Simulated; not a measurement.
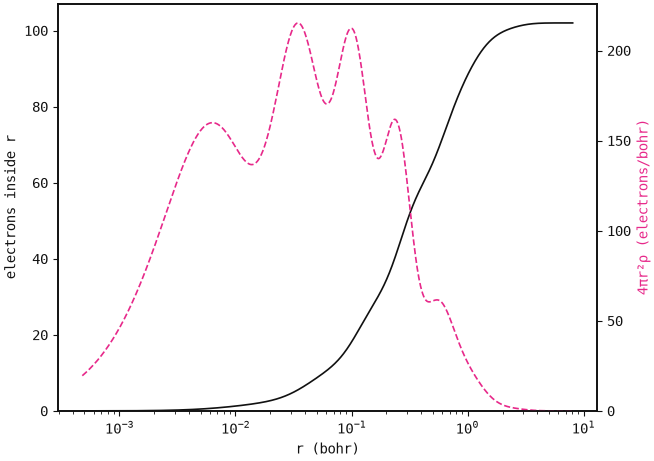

Db³⁺ (Z = 105, 102 electrons); electrons: [Rn] 5f14 7s2. Level of theory: scalar-relativistic Kohn-Sham, PBE, spin-unpolarised, spherical densities, finite nucleus. Computed with the in-house radial solver.

The plot shows the number of electrons inside radius r (solid) and the radial density 4πr²ρ (dashed).

### What does the plot show?

The count levels off at 102 electrons. Half of them lie within 0.310 bohr, 90 % within 1.15 bohr and 99 % within 2.61 bohr. The radial density has minima at 0.0138, 0.0611, 0.171 and 0.466 bohr, where the count stands at 1.8, 10.6, 30.4 and 63.1; these part the shells that the density resolves.

Cost: the run behind this took 0.17 s on one thread (processor not recorded).
